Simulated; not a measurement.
# Charge states of H_i in BN

An H interstitial, placed in a void with 10 neighbours (H_i) in BN (F4̄3m), in a supercell of 128 atoms, by r²SCAN. Formation energies are given with chemical potentials of the pure elements. Each straight piece belongs to one charge state, whose charge is the slope; dots mark the transition levels.

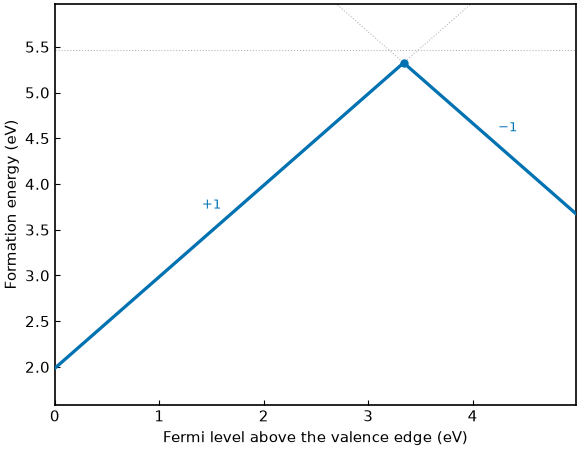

## Exercises

1. Which charge state is the lowest with the Fermi level 3.0 eV above the valence edge, and what does the defect cost there?
2. Where is the level ε(+1/−1)?

## Answers

1. +1, at 4.99 eV.
2. 3.34 eV above the valence edge, which is 1.65 eV below the conduction edge.

Charge states from +1 to −1 were run. Only this site was run; in some charge states another one may be lower. The corrections for finite cell size reach 0.32 eV. The gap is 4.99 eV in r²SCAN, as a rule still less than the measured one. H is taken from the pure element. If one of its compounds is more stable under these conditions, the defect costs more, by the same amount in every charge state.

Values given without a source come from calculations.

Wall times in the study that this comes from, which may hold more runs than are used here, all on 8 threads of Arm Neoverse V2, shared host:

| run | level | formula | atoms | charge | k-mesh | cutoff | runs | wall time |
| --- | --- | --- | --- | --- | --- | --- | --- | --- |
| relaxation of atoms | r2SCAN | B64HN64 | 129 | -1 | 1×1×1 | 500 eV | 1 | 4.2 min |
| relaxation of atoms | r2SCAN, spin-polarised | B64HN64 | 129 | 0 | 1×1×1 | 500 eV | 1 | 3.4 min |
| relaxation of atoms | r2SCAN | B64HN64 | 129 | +1 | 1×1×1 | 500 eV | 1 | 3 min |
| relaxation of atoms | r2SCAN | BN | 2 in the unit cell | 0 | 1×1×1 | 500 eV | 1 | 45 s |
| SCF and bands | r2SCAN | BN | 2 | 0 | 13×13×13 | 500 eV | 2 | 1.7 to 1.8 s each |
| SCF, from a saved state | r2SCAN | B64HN64 | 129 | -1 | 2×2×2 | 500 eV | 1 | 99 s |
| SCF, from a saved state | r2SCAN, spin-polarised | B64HN64 | 129 | 0 | 2×2×2 | 500 eV | 2 | 4.1 to 4.2 min each |
| SCF and fields at the nuclei, from a saved state | r2SCAN, spin-polarised | B64HN64 | 129 | 0 | 2×2×2 | 500 eV | 1 | 3.9 min |
| SCF, from a saved state | r2SCAN | B64HN64 | 129 | +1 | 2×2×2 | 500 eV | 1 | 1.8 min |
| SCF | r2SCAN | BN | 128 | 0 | 2×2×2 | 500 eV | 1 | 51 s |
| place-levels (post-processing) | r2SCAN | B64HN64 | 129 | 0 | – | – | 1 | 0.56 s |

Each time is that of one step. Some steps read the files of earlier runs, which need not all be listed here.
